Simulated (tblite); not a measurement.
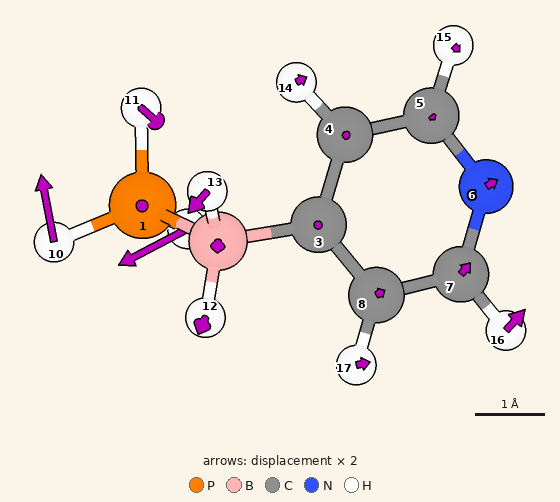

A relaxation of C$_{5}$H$_{9}$BNP. The starting structure is drawn; purple arrows show the displacements, 2 times their true length. The two geometries are superimposed by the best rigid fit.

Style: ball-and-stick. Shown face on.

Method: GFN2-xTB geometry optimisation, gas phase (tblite 0.8.0). 

Question: Which element moves most?

Answer: Hydrogen: up to 0.58 Å, against 0.13 Å for boron.

Question: Describe the change and its energy.

Answer: The energy falls by 19.2 kcal/mol in 66 geometry steps. The largest move after the best rigid fit is that of an H atom, 0.58 Å. By element the largest moves are H 0.58 Å, B 0.13 Å, C 0.12 Å, N 0.11 Å, P 0.10 Å. Among the contacts that change: H–P 1.430 → 1.382 Å, B–C 1.587 → 1.614 Å, C–N 1.349 → 1.323 Å, H–P 1.411 → 1.387 Å. Bond angles that change, for instance: H–P–H 113.2° → 97.4°, H–P–H 111.6° → 97.3°, B–P–H 105.7° → 118.4°. Among other motions, torsion angles change about B–P by about 25°. Cost: 0.25 s on 1 thread of AMD EPYC 9R45 96-Core Processor, on a shared host.
